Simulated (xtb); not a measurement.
**GaH₂S₂F: calculation of the molecule and its ions**

- system: GaH₂S₂F
- method: GFN2-xTB, ALPB solvent methanol (xtb 6.7.1)

The geometry comes from this level: GFN2-xTB.

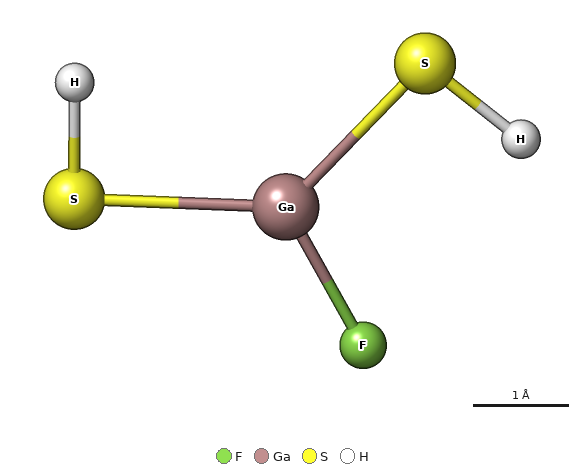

The input geometry (ball-and-stick view, seen at a tilt). Sticks mark near contacts.

Summary

- outcome: converged
- electrons treated: 24
- total energy: −13.588225 hartree
- dispersion energy: −0.003864 hartree
- solvation energy: −0.014063 hartree
- basis functions: 36
- hardware: 1 thread of Intel Xeon (Granite Rapids), 128 GiB of memory available, shared host
- peak memory: 0.068 GiB

Input (coord)
```
$coord angs
    -0.5558900    -1.9247500     0.6535600  F
    -0.2731600    -0.2768100     0.0679900  Ga
     1.8842100     0.2961300     0.2365700  S
    -2.0134200     0.8873600    -0.7009800  S
     2.1796200    -0.9060500     0.7169500  H
    -1.2213600     1.9241200    -0.9740900  H
$end
```

File detailed.inp
```
$chrg 0
$spin 0
$end
```

Run as:
```bash
xtb coord --molden --alpb methanol --gfn2 -I detailed.inp --vipea > out.txt 2> xtb.err
```

Output
```
* xtb version 6.7.1
   ID    Z sym.   atoms
    1    9 F      1
    2   31 Ga     2
    3   16 S      3, 4
    4    1 H      5, 6

           -------------------------------------------------
          |                Calculation Setup                |
           -------------------------------------------------

          program call               : xtb coord --molden --alpb methanol --gfn2 -I detailed.inp --vipea
          coordinate file            : coord
          omp threads                :                     1

           -------------------------------------------------
          |                 G F N 2 - x T B                 |
           -------------------------------------------------

      * Hamiltonian:
        H0-scaling (s, p, d)           1.850000    2.230000    2.230000
        zeta-weighting                 0.500000
      * Dispersion:
        s8                             2.700000
        a1                             0.520000
        a2                             5.000000
        s9                             5.000000
      * Repulsion:
        kExp                           1.500000    1.000000
        rExp                           1.000000
      * Coulomb:
        alpha                          2.000000
        third order                    shell-resolved
        anisotropic                    true
        a3                             3.000000
        a5                             4.000000
        cn-shift                       1.200000
        cn-exp                         4.000000
        max-rad                        5.000000

      * Solvation model:               ALPB
        Solvent                        methanol
        Parameter file                 internal GFN2-xTB/ALPB
        Dielectric constant                3.2700E+01
        Reference state                gsolv [1 M gas/solution]
        Free energy shift                  3.9449E-03 Eh       2.4755E+00 kcal/mol
        Temperature                        2.9815E+02 K
        Density                            7.9200E-01 kg/L
        Solvent mass                       3.2040E+01 g/mol
        Interaction kernel             P16
        Born radius scaling (c1)           1.6600E+00
        Born radii integrator          GBOBC
        Born offset                        0.0000E+00 a0       0.0000E+00 AA
        H-bond correction              true
        Ion screening                  false
        Surface tension                    1.0000E-05 Eh       1.5569E+01 dyn/cm
        Grid points                               230 per atom

          ...................................................
          :                      SETUP                      :
          :.................................................:
          :  # basis functions                  36          :
          :  # atomic orbitals                  33          :
          :  # shells                           13          :
          :  # electrons                        24          :
          :  max. iterations                   250          :
          :  Hamiltonian                  GFN2-xTB          :
          :  restarted?                      false          :
          :  GBSA solvation                   true          :
          :  PC potential                    false          :
          :  electronic temp.          300.0000000     K    :
          :  accuracy                    1.0000000          :
          :  -> integral cutoff          0.2500000E+02      :
          :  -> integral neglect         0.1000000E-07      :
          :  -> SCF convergence          0.1000000E-05 Eh   :
          :  -> wf. convergence          0.1000000E-03 e    :
          :  Broyden damping             0.4000000          :
          :  net charge                          0          :
          :  unpaired electrons                  0          :
          ...................................................

 iter      E             dE          RMSdq      gap      omega  full diag
   1    -13.6093408 -0.136093E+02  0.118E+01    3.43       0.0  T
   2    -13.6179774 -0.863663E-02  0.744E+00    3.10       1.0  T
   3    -13.6186562 -0.678742E-03  0.163E+00    2.92       1.0  T
   4    -13.6187791 -0.122912E-03  0.106E+00    2.91       1.0  T
   5    -13.6187830 -0.386560E-05  0.171E-01    2.97       1.0  T
   6    -13.6188126 -0.296607E-04  0.866E-02    2.96       1.0  T
   7    -13.6188141 -0.152705E-05  0.412E-02    2.97       1.0  T
   8    -13.6188166 -0.249023E-05  0.862E-03    2.96       4.7  T
   9    -13.6188167 -0.833798E-07  0.306E-03    2.96      13.3  T
  10    -13.6188167 -0.436894E-08  0.171E-03    2.96      23.8  T
  11    -13.6188167 -0.140078E-08  0.239E-04    2.96     170.7  T
  12    -13.6188167 -0.805400E-11  0.223E-04    2.96     182.9  T

   *** convergence criteria satisfied after 12 iterations ***

         #    Occupation            Energy/Eh            Energy/eV
      -------------------------------------------------------------
         1        2.0000           -0.8042863             -21.8857
       ...           ...                  ...                  ...
         6        2.0000           -0.5126097             -13.9488
         7        2.0000           -0.4988453             -13.5743
         8        2.0000           -0.4964600             -13.5094
         9        2.0000           -0.4827310             -13.1358
        10        2.0000           -0.4394351             -11.9576
        11        2.0000           -0.4209655             -11.4551
        12        2.0000           -0.4179150             -11.3720 (HOMO)
        13                         -0.3090420              -8.4095 (LUMO)
        14                         -0.1786722              -4.8619
        15                         -0.1696452              -4.6163
        16                         -0.1629218              -4.4333
        17                         -0.0875722              -2.3830
       ...                                ...                  ...
        33                          1.4224239              38.7061
      -------------------------------------------------------------
                  HL-Gap            0.1088730 Eh            2.9626 eV
             Fermi-level           -0.3634785 Eh           -9.8908 eV

 SCC (total)                   0 d,  0 h,  0 min,  0.004 sec
 SCC setup                      ...        0 min,  0.000 sec (  3.719%)
 Dispersion                     ...        0 min,  0.000 sec (  0.528%)
 classical contributions        ...        0 min,  0.000 sec (  0.121%)
 integral evaluation            ...        0 min,  0.001 sec ( 17.293%)
 iterations                     ...        0 min,  0.002 sec ( 50.848%)
 molecular gradient             ...        0 min,  0.001 sec ( 26.359%)
 printout                       ...        0 min,  0.000 sec (  1.011%)

         :::::::::::::::::::::::::::::::::::::::::::::::::::::
         ::                     SUMMARY                     ::
         :::::::::::::::::::::::::::::::::::::::::::::::::::::
         :: total energy             -13.588224908876 Eh    ::
         :: total w/o Gsasa/hb       -13.579039225081 Eh    ::
         :: gradient norm              0.005346967657 Eh/a0 ::
         :: HOMO-LUMO gap              2.962583863825 eV    ::
         ::.................................................::
         :: SCC energy               -13.618814648467 Eh    ::
         :: -> isotropic ES            0.043006012745 Eh    ::
         :: -> anisotropic ES         -0.002469674664 Eh    ::
         :: -> anisotropic XC          0.002867689633 Eh    ::
         :: -> dispersion             -0.003863642866 Eh    ::
         :: -> Gsolv                  -0.014063473766 Eh    ::
         ::    -> Gelec               -0.004877789970 Eh    ::
         ::    -> Gsasa               -0.010439060503 Eh    ::
         ::    -> Ghb                 -0.002691543109 Eh    ::
         ::    -> Gshift               0.003944919816 Eh    ::
         :: repulsion energy           0.030589739591 Eh    ::
         :: add. restraining           0.000000000000 Eh    ::
         :: total charge              -0.000000000000 e     ::
         :::::::::::::::::::::::::::::::::::::::::::::::::::::

           -------------------------------------------------
          |        vertical delta SCC IP calculation        |
           -------------------------------------------------

 iter      E             dE          RMSdq      gap      omega  full diag
   1    -13.1452012 -0.131452E+02  0.635E+00    2.96       0.0  T
   2    -13.1097861  0.354151E-01  0.741E+00    2.83       1.0  T
   3    -13.1549464 -0.451603E-01  0.351E+00    3.28       1.0  T
   4    -13.1290928  0.258536E-01  0.552E+00    3.39       1.0  T
   5    -13.1472920 -0.181992E-01  0.381E+00    3.43       1.0  T
   6    -13.1554260 -0.813403E-02  0.263E+00    3.46       1.0  T
   7    -13.1608921 -0.546606E-02  0.139E+00    3.47       1.0  T
   8    -13.1627218 -0.182971E-02  0.582E-01    3.48       1.0  T
   9    -13.1630910 -0.369279E-03  0.798E-02    3.48       1.0  T
  10    -13.1630525  0.385645E-04  0.202E-01    3.48       1.0  T
  11    -13.1630951 -0.425954E-04  0.538E-02    3.48       1.0  T
  12    -13.1630984 -0.331728E-05  0.324E-03    3.48      12.6  T
  13    -13.1630984  0.297321E-07  0.587E-03    3.48       7.0  T
  14    -13.1630984 -0.338463E-07  0.225E-03    3.48      18.2  T
  15    -13.1630984 -0.568598E-08  0.457E-05    3.48     893.2  T
  16    -13.1630984  0.362377E-12  0.401E-05    3.48    1017.1  T
     SCC iter.                  ...        0 min,  0.002 sec
     gradient                   ...        0 min,  0.001 sec
------------------------------------------------------------------------
empirical IP shift (eV):    4.8455
delta SCC IP (eV):    7.5552
------------------------------------------------------------------------
           -------------------------------------------------
          |        vertical delta SCC EA calculation        |
           -------------------------------------------------

 iter      E             dE          RMSdq      gap      omega  full diag
   1    -13.8713045 -0.138713E+02  0.121E+01    3.76       0.0  T
   2    -13.8879080 -0.166034E-01  0.821E+00    3.20       1.0  T
   3    -13.8918998 -0.399185E-02  0.191E+00    2.78       1.0  T
   4    -13.8931781 -0.127829E-02  0.105E+00    2.79       1.0  T
   5    -13.8933094 -0.131259E-03  0.469E-01    2.85       1.0  T
   6    -13.8933182 -0.881877E-05  0.114E-01    2.86       1.0  T
   7    -13.8933187 -0.485972E-06  0.535E-02    2.87       1.0  T
   8    -13.8933192 -0.550255E-06  0.135E-02    2.86       3.0  T
   9    -13.8933193 -0.345650E-07  0.571E-03    2.86       7.1  T
  10    -13.8933193 -0.412451E-08  0.147E-03    2.86      27.7  T
  11    -13.8933193 -0.125609E-08  0.239E-04    2.86     170.6  T
  12    -13.8933193 -0.138964E-10  0.157E-04    2.86     260.6  T
     SCC iter.                  ...        0 min,  0.002 sec
     gradient                   ...        0 min,  0.001 sec
------------------------------------------------------------------------
empirical EA shift (eV):    4.8455
delta SCC EA (eV):    2.6241
------------------------------------------------------------------------
           -------------------------------------------------
          |                Property Printout                |
           -------------------------------------------------

    * Orbital Energies and Occupations

         #    Occupation            Energy/Eh            Energy/eV
      -------------------------------------------------------------
         1        2.0000           -0.7435234             -20.2323
         2        2.0000           -0.6742736             -18.3479
         3        2.0000           -0.6725964             -18.3023
         4        2.0000           -0.4813757             -13.0989
         5        2.0000           -0.4646081             -12.6426
         6        2.0000           -0.4606821             -12.5358
         7        2.0000           -0.4415981             -12.0165
         8        2.0000           -0.4394426             -11.9578
         9        2.0000           -0.4188074             -11.3963
        10        2.0000           -0.3740346             -10.1780
        11        2.0000           -0.3619923              -9.8503
        12        2.0000           -0.3598801              -9.7928
        13        1.0000           -0.2390054              -6.5037 (HOMO)
        14                         -0.1338372              -3.6419 (LUMO)
        15                         -0.1252861              -3.4092
        16                         -0.1144196              -3.1135
        17                         -0.0326050              -0.8872
        18                         -0.0062755              -0.1708
        19                          0.0083054               0.2260
        20                          0.0127442               0.3468
        21                          0.0162510               0.4422
        22                          0.0167745               0.4565
        23                          0.0384561               1.0464
        24                          0.0573703               1.5611
       ...                                ...                  ...
        33                          1.4822934              40.3353
      -------------------------------------------------------------
                  HL-Gap            0.1051682 Eh            2.8618 eV
             Fermi-level           -0.2429320 Eh           -6.6105 eV

     #   Z          covCN         q      C6AA      α(0)
     1   9 F        0.692    -0.372    13.189     4.288
     2  31 Ga       2.417    -0.006   218.950    33.183
     3  16 S        1.785    -0.484   162.770    21.474
     4  16 S        1.786    -0.472   162.194    21.436
     5   1 H        0.923     0.163     1.309     1.790
     6   1 H        0.923     0.172     1.254     1.751

 Mol. C6AA /au·bohr⁶  :       2081.341775
 Mol. C8AA /au·bohr⁸  :     125591.762309
 Mol. α(0) /au        :         83.921895

Wiberg/Mayer (AO) data.
largest (>0.10) Wiberg bond orders for each atom

 ---------------------------------------------------------------------------
     #   Z sym  total        # sym  WBO       # sym  WBO       # sym  WBO
 ---------------------------------------------------------------------------
     1   9 F    1.120 --     2 Ga   1.053
     2  31 Ga   3.135 --     1 F    1.053     4 S    0.999     3 S    0.970
     3  16 S    2.043 --     2 Ga   0.970     5 H    0.917     4 S    0.122
     4  16 S    2.064 --     2 Ga   0.999     6 H    0.907     3 S    0.122
     5   1 H    0.974 --     3 S    0.917
     6   1 H    0.971 --     4 S    0.907
 ---------------------------------------------------------------------------

Topologies differ in total number of bonds
Writing topology from bond orders to xtbtopo.mol

MOs/occ written to file <molden.input>

molecular dipole:
                 x           y           z       tot (Debye)
 q only:        0.741       0.639      -0.147
   full:        0.721       0.222       0.011       1.919
molecular quadrupole (traceless):
                xx          xy          yy          xz          yz          zz
 q only:       -7.580      -2.943       1.508      -1.547       1.610       6.073
  q+dip:      -13.807      -2.348       4.050      -3.725       2.433       9.757
   full:      -12.956      -2.236       4.175      -3.414       1.960       8.780

           -------------------------------------------------
          | TOTAL ENERGY              -13.862727445857 Eh   |
          | GRADIENT NORM               0.074084107149 Eh/α |
          | HOMO-LUMO GAP               2.861771607135 eV   |
           -------------------------------------------------

------------------------------------------------------------------------
------------------------------------------------------------------------
 total:
 *  cpu-time:     0 d,  0 h,  0 min,  0.020 sec
 * ratio c/w:     0.999 speedup
 SCF:
 *  cpu-time:     0 d,  0 h,  0 min,  0.013 sec
 * ratio c/w:     0.999 speedup
```

Standard error
```
normal termination of xtb
```
